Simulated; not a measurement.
C$_{2}$H$_{5}$NSi (SMILES NC#C[SiH3])

The calculation's input:

```
crystal:
  periodic: [false, false, false]
  atoms:
    - {symbol: N, position_ang: [0.046603, 2.300287, -0.793109]}
    - {symbol: C, position_ang: [0.023744, 1.039465, -0.356470]}
    - {symbol: C, position_ang: [-0.017904, -0.089515, 0.084301]}
    - {symbol: Si, position_ang: [-0.075892, -1.771459, 0.737025]}
    - {symbol: H, position_ang: [0.957363, 2.721901, -0.890540]}
    - {symbol: H, position_ang: [-0.580754, 2.521217, -1.550956]}
    - {symbol: H, position_ang: [1.304106, -2.311318, 0.850058]}
    - {symbol: H, position_ang: [-0.859378, -2.641109, -0.178789]}
    - {symbol: H, position_ang: [-0.709286, -1.815668, 2.081280]}
basis:
  gaussian: {orbitals: def2-TZVPP}
hamiltonian: {xc: pbe0, dispersion: d4}
output: {orbitals: {seedname: orbitals}}
```

Launched as:

```sh
dft run in.yaml --threads 2 --pin off --events-out ev --progress --plain --max-ram 4352MiB
```

Geometry: PBE0-D4/def2-TZVP.

Level of theory: RKS PBE0-D4/def2-TZVPP.

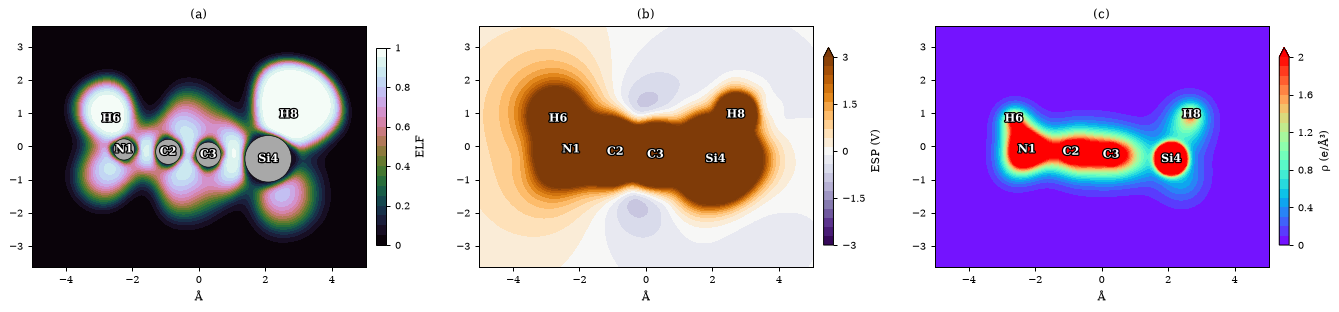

Figure 1. (a) ELF; (b) molecular electrostatic potential; (c) electron density on the plane of atoms C2, N1 and H6. Grey discs cover the atomic cores in the ELF map.

**Describe what can be read from this map.**

Atoms in the plane: N, C, Si and H. C–C (1.21 Å): ρ at the midpoint is about 2.8 e/Å³; the ELF peaks at about 0.85 between the atoms: a multiple bond. C–N (1.33 Å): ρ at the midpoint is about 2.4 e/Å³; the ELF peaks at about 0.90 between the atoms (a covalent bond). C–Si (1.81 Å): the density is about 1 e/Å³ at the midpoint; the ELF peaks at about 0.95 between the atoms; a shared electron pair. N–H (1.01 Å): ρ is about 2.9 e/Å³ halfway; the ELF climbs to about 1 towards the hydrogen, as it does in any bond to H (an ordinary covalent bond to hydrogen). Si–H (1.49 Å): ρ is about 0.81 e/Å³ halfway; the ELF climbs to about 1 towards the hydrogen. In this plane, outside the dense part of the molecule, the potential is most negative (−0.8 V) near C3.

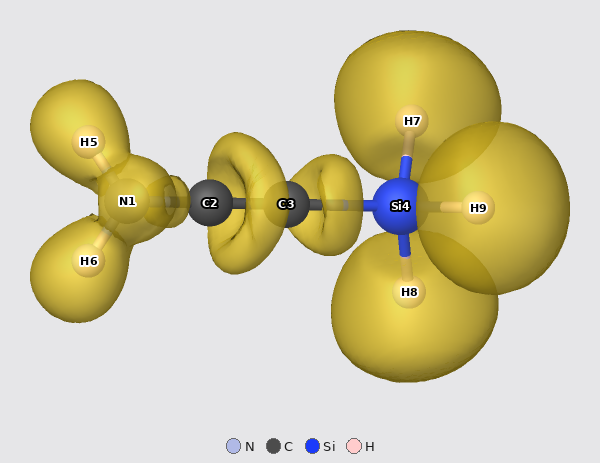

Figure 2. Isosurface of the ELF at 0.8 (yellow), seen at a tilt. Only the valence region is drawn (cores and ρ < 0.01 e/Å³ removed).

**Where are the electrons localised?**

The surface consists of one region between bonded C–C atoms (shared pairs), one region between bonded C–Si atoms (shared pairs), three regions around hydrogen nuclei and one joined region spread over several atoms (H, N), in which their bonds and any lone pairs are merged.

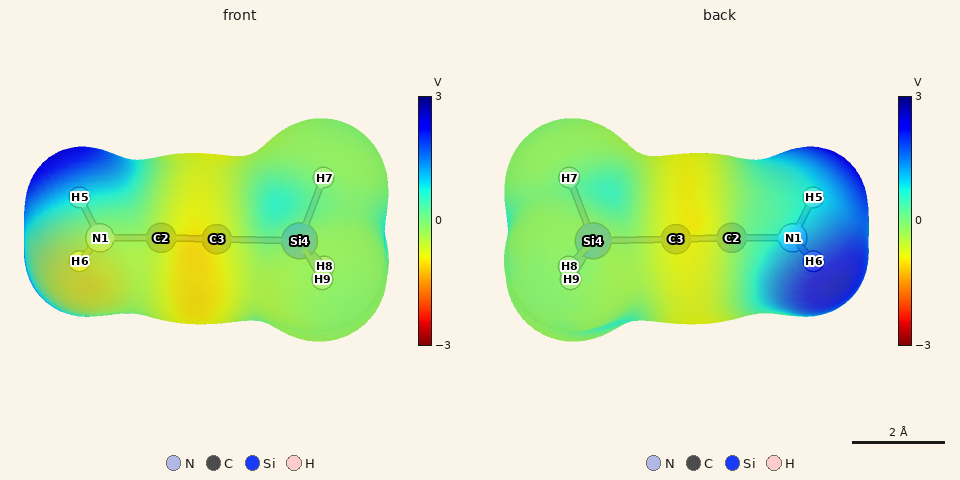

Figure 3. The electrostatic potential painted on the density surface at 0.002 e/bohr³, seen from the front and from behind; red is negative and blue positive.

**Which sites attract a positive test charge, and which a negative one?**

A positive charge is drawn to the negative regions and a negative charge to the positive ones. The most negative region (about −1.1 V, or −25 kcal/mol for a unit charge) lies over C2 and C3, the most positive (about +2.5 V, or +58 kcal/mol for a unit charge) over H5 and H6.

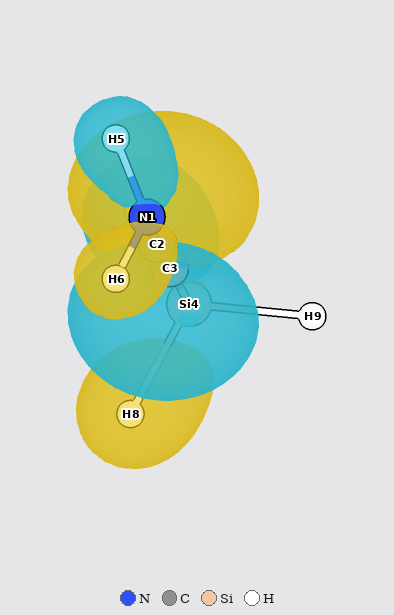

Figure 4. The HOMO−1 at ±0.1 Å⁻³ᐟ² (yellow and cyan are the two phases), seen at an oblique angle.

**Describe this orbital and give its energy.**

By Hirshfeld shares it lies mainly on C2 (about 40 %) and C3 (about 35 %); π-bonding across C2–C3. Its energy is −7.83 eV.

Run time: the PBE0-D4/def2-TZVPP single point behind this (9 atoms in its input) took 2.8 s of wall time on 2 threads of Arm Neoverse V1. The host was shared, and the program was a development build.
